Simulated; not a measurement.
# Simulated STM of Ta(100)-p(2x2)-Si surface alloy

Aim: Tersoff-Hamann images and vacuum spectra of Ta(100)-p(2x2)-Si surface alloy.

Program: an electronic-structure code. Level of theory: plane-wave DFT, PBE-D3(BJ), built-in PAW, in the first sound run; inputs show where later runs differ. Results are calculated unless marked as measured.

## 1. Set-up

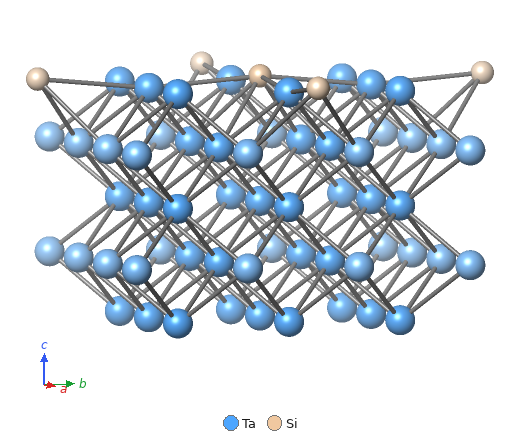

Start, viewed from the side, with the c axis up; tantalum blue, silicon light orange. Some periodic images of atoms are drawn too.

The cell holds 20 atoms: 19 Ta and 1 Si. Its edges and angles: a = 6.620 Å, b = 6.620 Å, c = 23.920 Å, α = 90.0°, β = 90.0°, γ = 90.0°. Vacuum lies along c.

## 2. Relaxing the slab

The structure is relaxed first, because levels and dipoles at a surface follow the positions of the outer atoms.

File input.yaml:

```yaml
crystal:
  lattice:
    - [6.62, 0.0, 0.0]
    - [0.0, 6.62, 0.0]
    - [0.0, 0.0, 23.92]
  atoms:
    - { symbol: Ta, position: [0.0, 0.0, 0.3553511706] }
    - { symbol: Ta, position: [0.0, 0.5, 0.3553511706] }
    - { symbol: Ta, position: [0.5, 0.0, 0.3553511706] }
    - { symbol: Ta, position: [0.5, 0.5, 0.3553511706] }
    - { symbol: Ta, position: [0.25, 0.25, 0.4245401338] }
    - { symbol: Ta, position: [0.25, 0.75, 0.4245401338] }
    - { symbol: Ta, position: [0.75, 0.25, 0.4245401338] }
    - { symbol: Ta, position: [0.75, 0.75, 0.4245401338] }
    - { symbol: Ta, position: [0.0, 0.0, 0.493729097] }
    - { symbol: Ta, position: [0.0, 0.5, 0.493729097] }
    - { symbol: Ta, position: [0.5, 0.0, 0.493729097] }
    - { symbol: Ta, position: [0.5, 0.5, 0.493729097] }
    - { symbol: Ta, position: [0.25, 0.25, 0.5629180602] }
    - { symbol: Ta, position: [0.25, 0.75, 0.5629180602] }
    - { symbol: Ta, position: [0.75, 0.25, 0.5629180602] }
    - { symbol: Ta, position: [0.75, 0.75, 0.5629180602] }
    - { symbol: Ta, position: [0.0, 0.0, 0.6321070234] }
    - { symbol: Ta, position: [0.0, 0.5, 0.6321070234] }
    - { symbol: Ta, position: [0.5, 0.0, 0.6321070234] }
    - { symbol: Si, position: [0.5, 0.5, 0.6446488294] }
kpoints:
  mp_grid: { grid: [4, 4, 1] }
hamiltonian:
  xc: pbe
  dispersion: d3bj
scf:
  occupations: { method: fermi_dirac, width: 0.1 }
  convergence: { dr2_threshold: 1.0e-08 }
efield:
  axis: 3
  dipole_correction: true
  ramp_position: 0.97
  ramp_width: 0.06
relax:
  f_tol: 0.015
  max_steps: 90
  constraints: [{ sites: [0, 1, 2, 3, 4, 5, 6, 7] }]
output:
  write_potential: true
  write_density: true
  volumetric_format: npy
```

The run is started by

```sh
> dft run input.yaml --threads 4 --pin off --max-ram 6144MiB --backend cpu --events-out ev --progress --plain --runs-dir out
```

Numbers of over 12 decimals in the logs are rounded to 6 here.

Log:

```text
Engine: dft, x86_64-unknown-linux-gnu
Pseudopotentials: kind: paw
Pseudopotential: Ta, paw, valence charge 13, recommended cutoff 420 eV (normal), Ta.paw
Pseudopotential: Si, paw, valence charge 4, recommended cutoff 420 eV (normal), Si.paw
Functional definition: PBE
  parameter kappa = 0.804
  parameter beta = 0.066725
  exchange = pbe_x(kappa = kappa, mu = beta*pi^2/3)
  correlation = pbe_c(beta = beta)
Crystal: 20 atoms, lattice volume = 1048.280 Å³
Basis set: ecut = 420 eV, 20471 PW (Γ), exchange–correlation on 90×90×320 points (8 copies of the dense FFT grid, shifted against one another)
Bands: 151, of which v1, the nominal top of the filled ones, is band 126 counted from 1 (125 counted from 0)
Symmetry: 8 space group operations
Space group: P4mm (ITA 99), of the structure as read, at distance tolerance 1.0e-4 Å
k-points: 6 of 16
Non-local potential: Ta, projectors of the file, l = 0: 3, l = 1: 2, l = 2: 2, l = 3: 1
Non-local potential: Si, projectors of the file, l = 0: 2, l = 1: 2, l = 2: 2
PAW form: soft (Blöchl's): semilocal exchange-correlation on the pseudo side does not see the compensation charge
PAW one-centre angular grid: Ta, 590 points (default); XC on 64 Gauss nodes
PAW one-centre angular grid: Si, 110 points (default); XC on 64 Gauss nodes
Initial density: superposition of atomic densities (neutral atoms: chi_scale 0, normalization atom), corrected by the library's trained network
Initial wavefunctions: pseudopotential atomic-orbital guess
Functional: x = pbe(κ = 0.804, μ = 0.219515), c = pbe(β = 0.066725)
SCF iter   1: F=—  HF=-189343.622217 eV  |F-HF|=—  |Δ(HF+E_count)|=         —  Δρ=7.22e-3  dr2=7.89e0  ethr=1.77e-3  p=-0.054 e·Å  D=-9.34e-3 V/Å  ΔV_dip=0.22 eV  dr2_dipole=3.20e-1  V_vac-E_F(+/−)=4.31/4.09 eV  ⟨swp⟩=11.8  Hψ=4534  notcnv=0
efield: sawtooth ramp at fractional position 0.9700 (set: `efield.ramp_position`, or a place that a band, a saddle search or an elastic batch's reference lends), width 0.0600; the density the first Hamiltonian is built on has a dipole p = -0.054 e·Å; the dipole correction subtracts the counter field D = -9.34e-3 V/Å, which shifts the + side's vacuum level by +0.22 eV against the − side's; the planar-averaged density in the ramp window peaks in size at 4.2e-5 e/Å³
preconditioner: auto → LDOS  [metal: Δε(μ)=0.055 eV  Ē_g=3.442 eV  σ=0.100 eV  W_gap=0.14  n_scr=180 (ndim 8)  ℏωp=11.4 eV  f_vac=0.552  D(μ)=20.18/eV (n_scr^D=102)  β→1.0]
SCF iter   2: F=—  HF=-189343.362271 eV  |F-HF|=—  |Δ(HF+E_count)|=   2.60e-1  Δρ=3.87e-3  dr2=1.60e0  ethr=1.77e-3  p=0.054 e·Å  D=9.24e-3 V/Å  ΔV_dip=-0.22 eV  dr2_dipole=7.15e-3  V_vac-E_F(+/−)=3.67/3.89 eV  ⟨swp⟩=3.3  Hψ=1361  notcnv=0
SCF iter   3: F=—  HF=-189343.301041 eV  |F-HF|=—  |Δ(HF+E_count)|=   6.12e-2  Δρ=6.75e-4  dr2=2.72e-2  ethr=6.36e-4  p=0.033 e·Å  D=5.78e-3 V/Å  ΔV_dip=-0.14 eV  dr2_dipole=3.86e-6  V_vac-E_F(+/−)=3.80/3.94 eV  ⟨swp⟩=3.7  Hψ=1252  notcnv=0
SCF iter   4: F=—  HF=-189343.303937 eV  |F-HF|=—  |Δ(HF+E_count)|=   2.90e-3  Δρ=2.71e-4  dr2=3.00e-3  ethr=1.08e-5  p=0.046 e·Å  D=7.92e-3 V/Å  ΔV_dip=-0.19 eV  dr2_dipole=5.98e-5  V_vac-E_F(+/−)=3.75/3.94 eV  ⟨swp⟩=2.0  Hψ=1183  notcnv=0
SCF iter   5: F=—  HF=-189343.303996 eV  |F-HF|=—  |Δ(HF+E_count)|=   5.93e-5  Δρ=8.44e-5  dr2=3.71e-4  ethr=1.20e-6  p=0.049 e·Å  D=8.53e-3 V/Å  ΔV_dip=-0.20 eV  dr2_dipole=1.81e-4  V_vac-E_F(+/−)=3.74/3.95 eV  ⟨swp⟩=2.0  Hψ=1231  notcnv=0
SCF iter   6: F=—  HF=-189343.304027 eV  |F-HF|=—  |Δ(HF+E_count)|=   3.08e-5  Δρ=2.74e-5  dr2=4.20e-5  ethr=1.48e-7  p=0.052 e·Å  D=8.91e-3 V/Å  ΔV_dip=-0.21 eV  dr2_dipole=5.34e-6  V_vac-E_F(+/−)=3.74/3.95 eV  ⟨swp⟩=2.0  Hψ=1178  notcnv=0
SCF iter   7: F=—  HF=-189343.303980 eV  |F-HF|=—  |Δ(HF+E_count)|=   4.71e-5  Δρ=6.81e-6  dr2=2.80e-6  ethr=1.68e-8  p=0.052 e·Å  D=9.06e-3 V/Å  ΔV_dip=-0.22 eV  dr2_dipole=8.10e-7  V_vac-E_F(+/−)=3.74/3.95 eV  ⟨swp⟩=2.2  Hψ=1271  notcnv=0
SCF iter   8: F=—  HF=-189343.303663 eV  |F-HF|=—  |Δ(HF+E_count)|=   3.17e-4  Δρ=2.57e-6  dr2=2.59e-7  ethr=1.12e-9  p=0.053 e·Å  D=9.13e-3 V/Å  ΔV_dip=-0.22 eV  dr2_dipole=9.83e-9  V_vac-E_F(+/−)=3.74/3.96 eV  ⟨swp⟩=2.2  Hψ=1328  notcnv=0
SCF iter   9: F=—  HF=-189343.303663 eV  |F-HF|=—  |Δ(HF+E_count)|=   8.66e-8  Δρ=9.38e-7  dr2=3.18e-8  ethr=1.03e-10  p=0.053 e·Å  D=9.15e-3 V/Å  ΔV_dip=-0.22 eV  dr2_dipole=9.15e-11  V_vac-E_F(+/−)=3.74/3.96 eV  ⟨swp⟩=2.5  Hψ=1550  notcnv=0
SCF iter  10: F=-189343.303663 eV  HF=-189343.303663 eV  |F-HF|=1.40e-9  |Δ(HF+E_count)|=   1.85e-8  Δρ=2.55e-7  dr2=2.54e-9  ethr=3.98e-12  p=0.053 e·Å  D=9.16e-3 V/Å  ΔV_dip=-0.22 eV  dr2_dipole=5.42e-10  V_vac-E_F(+/−)=3.74/3.96 eV  ⟨swp⟩=11.2  Hψ=6478  notcnv=0
WARN: dispersion: an atom stands within reach of a switch of its C6 between two reference coordination numbers of its element: through that C6 alone, e_disp changes by 0.025 eV or more while the distances to its neighbours run over a stretch of 0.05 Å that contains this geometry (sites counted from 0 in the run's list of atoms or, in a supercell that it derives, in that cell's: here a list of 20) — site 19 (Si): coordination number 3.734 (about 3.27 to 4.20 with every neighbour 0.05 Å farther or nearer), switch near 3.404 between the references 3.868 (weight 0.92) and 2.941 (weight 0.08), e_disp changing by some 0.07 eV. [rest of the remark cut]
SCF 1 converged in 10 iterations: F = -189343.303663 eV  dr2 = 2.54e-9
  greatest PAW one-centre occupation: 0.999 electrons in one spin orbital (limit 2), on the Ta atom at site 11 (counted from 0), in its partial waves of l = 0
relax step   1: F+E_penalty+E_count = -189343.30366297 eV  Δ(F+E_penalty+E_count) = +0.000e0 eV  max|allowed force component| = 2.393e0 eV/Å  Δτ_max = 0.0000 Å  (10 SCF iters, accepted)
Initial density: handed on by an earlier stage of this run
Initial wavefunctions: those handed on with the density
iter 1 solved again at ethr=1.87e-3 eV; its pass at ethr=3.10e-3 eV (dr2=4.70e0 eV) is discarded
SCF iter   1: F=—  HF=-189344.557773 eV  |F-HF|=—  |Δ(HF+E_count)|=         —  Δρ=8.52e-3  dr2=5.69e0  ethr=1.87e-3  p=0.053 e·Å  D=9.16e-3 V/Å  ΔV_dip=-0.22 eV  dr2_dipole=1.02e0  V_vac-E_F(+/−)=3.79/4.01 eV  ⟨swp⟩=1.2  Hψ=2951  notcnv=0
[...]
SCF iter   1: F=—  HF=-189344.847247 eV  |F-HF|=—  |Δ(HF+E_count)|=         —  Δρ=2.55e-4  dr2=5.22e-3  ethr=2.23e-5  p=0.105 e·Å  D=1.82e-2 V/Å  ΔV_dip=-0.43 eV  dr2_dipole=6.00e-4  V_vac-E_F(+/−)=3.53/3.96 eV  ⟨swp⟩=2.0  Hψ=1163  notcnv=0
efield: sawtooth ramp at fractional position 0.9700 (set: `efield.ramp_position`, or a place that a band, a saddle search or an elastic batch's reference lends), width 0.0600; the density the first Hamiltonian is built on has a dipole p = 0.105 e·Å; the dipole correction subtracts the counter field D = 1.82e-2 V/Å, which shifts the + side's vacuum level by -0.43 eV against the − side's; the planar-averaged density in the ramp window peaks in size at 6.4e-7 e/Å³
preconditioner: auto → LDOS  [metal: Δε(μ)=0.097 eV  Ē_g=3.539 eV  σ=0.100 eV  W_gap=0.23  n_scr=180 (ndim 8)  ℏωp=11.4 eV  f_vac=0.566  D(μ)=19.28/eV (n_scr^D=92)  β→1.0]
SCF iter   2: F=—  HF=-189344.847068 eV  |F-HF|=—  |Δ(HF+E_count)|=   1.79e-4  Δρ=1.29e-4  dr2=1.03e-3  ethr=2.08e-6  p=0.105 e·Å  D=1.81e-2 V/Å  ΔV_dip=-0.43 eV  dr2_dipole=1.97e-5  V_vac-E_F(+/−)=3.53/3.97 eV  ⟨swp⟩=2.5  Hψ=1363  notcnv=0
SCF iter   3: F=—  HF=-189344.846988 eV  |F-HF|=—  |Δ(HF+E_count)|=   7.96e-5  Δρ=3.79e-5  dr2=8.43e-5  ethr=4.10e-7  p=0.106 e·Å  D=1.82e-2 V/Å  ΔV_dip=-0.44 eV  dr2_dipole=9.96e-6  V_vac-E_F(+/−)=3.53/3.97 eV  ⟨swp⟩=2.0  Hψ=1291  notcnv=0
SCF iter   4: F=—  HF=-189344.846998 eV  |F-HF|=—  |Δ(HF+E_count)|=   9.29e-6  Δρ=8.29e-6  dr2=2.32e-6  ethr=3.36e-8  p=0.106 e·Å  D=1.82e-2 V/Å  ΔV_dip=-0.44 eV  dr2_dipole=4.03e-8  V_vac-E_F(+/−)=3.53/3.97 eV  ⟨swp⟩=2.8  Hψ=1532  notcnv=0
SCF iter   5: F=—  HF=-189344.846665 eV  |F-HF|=—  |Δ(HF+E_count)|=   3.33e-4  Δρ=2.41e-6  dr2=1.33e-7  ethr=9.24e-10  p=0.106 e·Å  D=1.83e-2 V/Å  ΔV_dip=-0.44 eV  dr2_dipole=2.30e-9  V_vac-E_F(+/−)=3.53/3.97 eV  ⟨swp⟩=2.3  Hψ=1324  notcnv=0
SCF iter   6: F=—  HF=-189344.846665 eV  |F-HF|=—  |Δ(HF+E_count)|=   1.86e-7  Δρ=7.75e-7  dr2=1.11e-8  ethr=3.98e-12  p=0.106 e·Å  D=1.83e-2 V/Å  ΔV_dip=-0.44 eV  dr2_dipole=6.61e-11  V_vac-E_F(+/−)=3.53/3.97 eV  ⟨swp⟩=11.3  Hψ=7055  notcnv=0
SCF iter   7: F=-189344.846665 eV  HF=-189344.846665 eV  |F-HF|=5.82e-11  |Δ(HF+E_count)|=   2.97e-8  Δρ=2.18e-7  dr2=1.34e-9  ethr=3.98e-12  p=0.106 e·Å  D=1.83e-2 V/Å  ΔV_dip=-0.44 eV  dr2_dipole=3.27e-10  V_vac-E_F(+/−)=3.53/3.97 eV  ⟨swp⟩=10.3  Hψ=6074  notcnv=0
SCF 7 converged in 7 iterations: F = -189344.846665 eV  dr2 = 1.34e-9
relax step   7: F+E_penalty+E_count = -189344.84666516 eV  Δ(F+E_penalty+E_count) = -3.814e-4 eV  max|allowed force component| = 9.740e-3 eV/Å  Δτ_max = 0.0040 Å  (7 SCF iters, accepted)
NSCF: frozen V_eff on 6 k-points
the band table was solved once a step of the walk had ended and its energy, with any forces and stress, was formed, with the checks that follow a solve (3942 applications of the Hamiltonian). They found nothing against the state; the energy, forces and stress were not computed again (output.eigenvalues in the input reference)
WARN: The output density's exchange-correlation potential varies sharply where the density is thin. Do not read a vacuum level from v_tot or v_xc, or from such a field of the output density. On a cell that repeats whose density bears no net charge and no dipole along the vacuum's axis use v_es (v_loc + v_h of the components); under efield.dipole_correction with no amplitude use v_es + v_field, which holds any externa [...]
SCF converged after 7 iterations
Free energy (F): -189344.846665 eV
Harris-Foulkes:  -189344.846665 eV  (|F-HF|=5.82e-11)
Internal energy: -189344.194948 eV  (E = F + TS)
E sigma→0 (E₀):  -189344.520806 eV
Entropy (-TS):   -0.651717 eV (-32.586 meV/atom)
Fermi energy:    3.975701 eV
Dipole field:    D = 0.018280 V/Å  (p = 0.105896 e·Å, saw-weighted, corrected)
Work function:   Φ+ = 3.5285 eV   Φ− = 3.9657 eV
Levels:          The Fermi level and band energies are counted from a zero that moves with the ramp; work functions are not
--- Per-component energies (eV) ---
  E_band       = -5670.983001
  E_kinetic    = 6962.590832
  E_local      = -245261.113866  (includes V_loc(G=0)·N_el)
  E_nonlocal   = 307.975573
  E_hartree    = 119179.604192
  E_xc         = -4186.490775
  E_vxc        = -3897.506525  (∫ρ·V_xc dr)
  E_paw        = -160045.545086  (= ΣΔE_a)
  E_vpaw       = -2143.621804  (= ΣTr[D̂ρ^β])
  E_aug_tail   = 0.002782  (compensation charges beyond the density's cutoff)
  E_efield     = 0.000968  (sawtooth field / dipole correction)
  E_vefield    = 1.483125  (∫n·V_field dr)
  E_ewald      = 93707.656613
  E_disp       = -8.876181  (pairwise vdW)
  E_smearing   = -0.651717  (= −TS)
  E_closure    = -0.000000  (closes the sum)
  Σ components = -189344.846665   (vs F -189344.846665, Δ=0.00e0)
--- Forces (eV/Å), atoms counted from 1 ---
  atom   1  Ta    -0.00000000     0.00000000     1.50201060
  atom   2  Ta     0.00000000     0.00000000     1.44841331
  atom   3  Ta     0.00000000     0.00000000     1.44841331
  atom   4  Ta    -0.00000000     0.00000000     1.18906101
  atom   5  Ta    -0.01182018    -0.01182018    -1.39656226
  atom   6  Ta    -0.01182018     0.01182018    -1.39656226
  atom   7  Ta     0.01182018    -0.01182018    -1.39656226
  atom   8  Ta     0.01182018     0.01182018    -1.39656226
  atom   9  Ta     0.00000000     0.00000000    -0.00973992
  atom  10  Ta    -0.00000000     0.00000000    -0.00092572
  atom  11  Ta    -0.00000000     0.00000000    -0.00092572
  atom  12  Ta     0.00000000     0.00000000     0.00865622
  atom  13  Ta    -0.00092019    -0.00092019     0.00134416
  atom  14  Ta    -0.00092019     0.00092019     0.00134416
  atom  15  Ta     0.00092019    -0.00092019     0.00134416
  atom  16  Ta     0.00092019     0.00092019     0.00134416
  atom  17  Ta    -0.00000000     0.00000000     0.00280769
  atom  18  Ta     0.00000000     0.00000000    -0.00391151
  atom  19  Ta     0.00000000     0.00000000    -0.00391151
  atom  20  Si     0.00000000     0.00000000     0.00090899
  max |Σ_I F_I| component: 1.57e-5 eV/Å
--- Band table (eV; the first three rows and the last of 6) ---
  k-point 0: bands = [... 122 lower, 4.0005, 4.0368, 4.1622, 4.1622, 4.4615, 4.4615, 4.4996, 4.6699, ... 21 higher]
  k-point 1: bands = [... 122 lower, 3.8072, 3.8486, 4.0971, 4.1027, 4.1762, 4.1780, 4.4494, 4.4858, ... 21 higher]
  k-point 2: bands = [... 122 lower, 3.7615, 3.7780, 3.8672, 3.9882, 4.0042, 4.0441, 4.2433, 4.2860, ... 21 higher]
  k-point 5: bands = [... 122 lower, 3.1291, 3.1369, 3.1676, 3.1676, 3.2785, 3.8525, 4.3110, 4.3892, ... 21 higher]
--- Relaxed structure (7 steps of the walk, 7 accepted, 0 SCFs on fresh bases) ---
  F+E_penalty+E_count = -189344.84666516 eV   max|allowed force component| = 9.740e-3 eV/Å
  atoms:
    - { symbol: Ta, position: [0.0, 0.0, 0.355351] }
    - { symbol: Ta, position: [0.0, 0.5, 0.355351] }
    - { symbol: Ta, position: [0.5, 0.0, 0.355351] }
    - { symbol: Ta, position: [0.5, 0.5, 0.355351] }
    - { symbol: Ta, position: [0.25, 0.25, 0.424540] }
    - { symbol: Ta, position: [0.25, 0.750000, 0.424540] }
    - { symbol: Ta, position: [0.750000, 0.25, 0.424540] }
    - { symbol: Ta, position: [0.750000, 0.750000, 0.424540] }
    - { symbol: Ta, position: [0, 0.0, 0.491558] }
    - { symbol: Ta, position: [0, 0.5, 0.493024] }
    - { symbol: Ta, position: [0.5, 0.0, 0.493024] }
    - { symbol: Ta, position: [0.5, 0.5, 0.491152] }
    - { symbol: Ta, position: [0.249917, 0.249917, 0.562554] }
    - { symbol: Ta, position: [0.249917, 0.750083, 0.562554] }
    - { symbol: Ta, position: [0.750083, 0.249917, 0.562554] }
    - { symbol: Ta, position: [0.750083, 0.750083, 0.562554] }
    - { symbol: Ta, position: [0, 0.0, 0.619723] }
    - { symbol: Ta, position: [0, 0.5, 0.623195] }
    - { symbol: Ta, position: [0.5, 0.0, 0.623195] }
    - { symbol: Si, position: [0.5, 0.5, 0.612998] }
```

It took 1.8 min on 4 threads of Intel Xeon Platinum 8488C (Sapphire Rapids), shared host; peak memory 3.1 GiB; 6.9 min of CPU time.

Relaxation path:

```
step  energy less that of the first step (eV)  largest force component (eV/Å)
   1                                   0.0000                          2.3930
   2                                  -0.9255                          1.6482
   3                                  -1.2465                          1.1311
   4                                  -1.4385                          0.6183
   5                                  -1.5131                          0.2920
   6                                  -1.5426                          0.0350
   7                                  -1.5430                          0.0097
```

The run keeps the 8 symmetry operations that it works with, so distortions that break them were not tested.

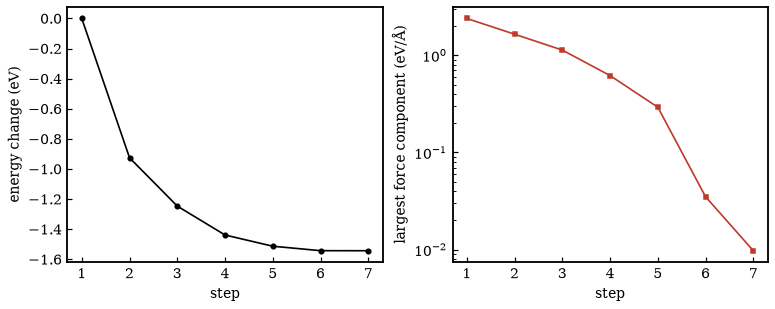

Energy and largest force along the relaxation.

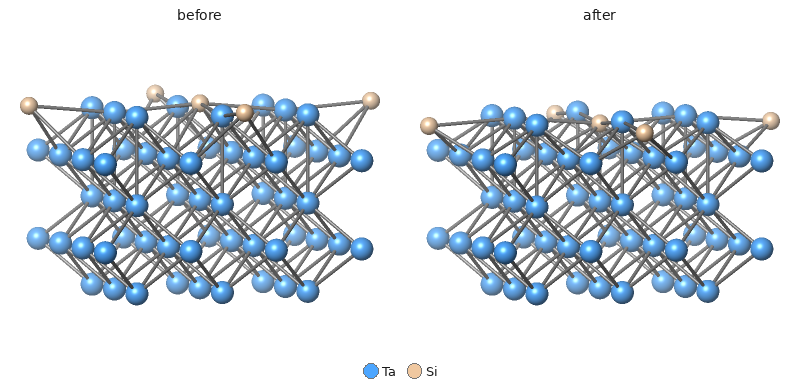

Before and after, at one scale.

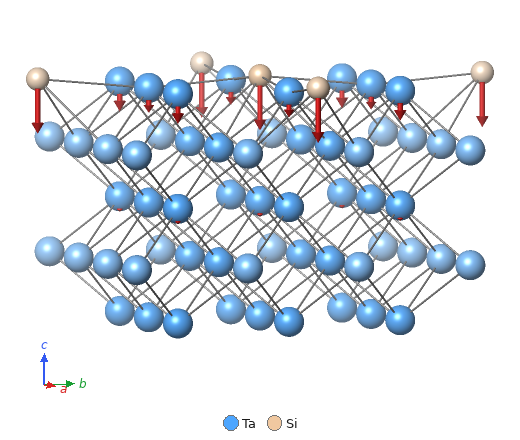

Displacements in the relaxation, exaggerated; the longest in the cell stands for 0.76 Å. Some periodic images of atoms are drawn too.

The atoms that moved most (Å):

```
atom     dx     dy      dz  length
Si20  0.000  0.000  -0.757   0.757
Ta17  0.000  0.000  -0.296   0.296
Ta19  0.000  0.000  -0.213   0.213
Ta18  0.000  0.000  -0.213   0.213
Ta12  0.000  0.000  -0.062   0.062
 Ta9  0.000  0.000  -0.052   0.052
Ta11  0.000  0.000  -0.017   0.017
Ta10  0.000  0.000  -0.017   0.017
```

Final coordinates:

```cif
data_structure
_symmetry_space_group_name_H-M 'P 1'
_symmetry_Int_Tables_number 1
_cell_length_a 6.6200
_cell_length_b 6.6200
_cell_length_c 23.9200
_cell_angle_alpha 90.000
_cell_angle_beta 90.000
_cell_angle_gamma 90.000
_cell_volume 1048.28
loop_
_atom_site_label
_atom_site_type_symbol
_atom_site_fract_x
_atom_site_fract_y
_atom_site_fract_z
_atom_site_occupancy
Ta1 Ta 0.00000 0.00000 0.35535 1
Ta2 Ta 0.00000 0.50000 0.35535 1
Ta3 Ta 0.50000 0.00000 0.35535 1
Ta4 Ta 0.50000 0.50000 0.35535 1
Ta5 Ta 0.25000 0.25000 0.42454 1
Ta6 Ta 0.25000 0.75000 0.42454 1
Ta7 Ta 0.75000 0.25000 0.42454 1
Ta8 Ta 0.75000 0.75000 0.42454 1
Ta9 Ta 0.00000 0.00000 0.49156 1
Ta10 Ta 0.00000 0.50000 0.49302 1
Ta11 Ta 0.50000 0.00000 0.49302 1
Ta12 Ta 0.50000 0.50000 0.49115 1
Ta13 Ta 0.24992 0.24992 0.56255 1
Ta14 Ta 0.24992 0.75008 0.56255 1
Ta15 Ta 0.75008 0.24992 0.56255 1
Ta16 Ta 0.75008 0.75008 0.56255 1
Ta17 Ta 0.00000 0.00000 0.61972 1
Ta18 Ta 0.00000 0.50000 0.62319 1
Ta19 Ta 0.50000 0.00000 0.62319 1
Si20 Si 0.50000 0.50000 0.61300 1
```

Numbers from this step:

| Quantity | Value |
| --- | --- |
| energy at zero smearing | -189344.5208 eV |
| work function, upper face | 3.528 eV |
| work function, lower face | 3.966 eV |
| dipole along the normal | 0.1059 e·Å |
| step between the vacuum levels | -0.4372 eV |

The relaxation took 7 steps and lowered the energy by 1.5 eV; the largest force on the free atoms ends at 0.0097 eV/Å.

The work function of the upper face is 3.53 eV.

(Continued in part 2 of 3.)

[Logs are printed without paths, hosts, clocks, repeated set-up lines and the standing remarks that a program may print on its own settings, such as how far it seeks lower states.]

[Hosts, paths, dates, database ids (printed as entryN), source tags and the programs' standing remarks are cut or masked in the printed files.]
